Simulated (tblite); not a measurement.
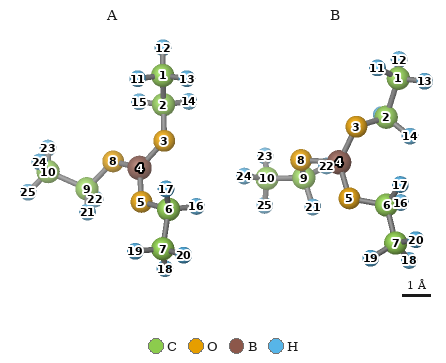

Two geometries of C$_{6}$H$_{15}$BO$_{3}$, drawn at one scale. One is the start of a relaxation, the other its converged end. Style: ball-and-stick. Shown at a tilt.

Level of theory: tblite 0.8.0, GFN2-xTB geometry optimisation, gas phase. 

> Which geometry has the lower energy?

Structure A is the relaxed one. After 147 geometry steps the energy has fallen by 2.319 eV. The largest move after the best rigid fit is that of H14, 1.80 Å. Largest moves by element: H 1.80 Å, O 1.66 Å, B 1.11 Å, C 0.61 Å. Near-neighbour distances that change, for instance: B4–O8 1.479 → 1.362 Å, B4–O5 1.446 → 1.365 Å, C2–O3 1.368 → 1.416 Å, C1–H11 1.127 → 1.087 Å. Among the angles between lasting bonds that change: B4–O8–C9 104.5° → 122.4°, O3–B4–O5 127.8° → 119.3°, O3–C2–H15 117.3° → 109.8°. Among other motions, groups turn about O3–B4 by about 105°, B4–O8 by about 70°, C1–C2 by about 55°. The run took 1.1 s on 1 thread of AMD EPYC 9R45 96-Core Processor (shared host).
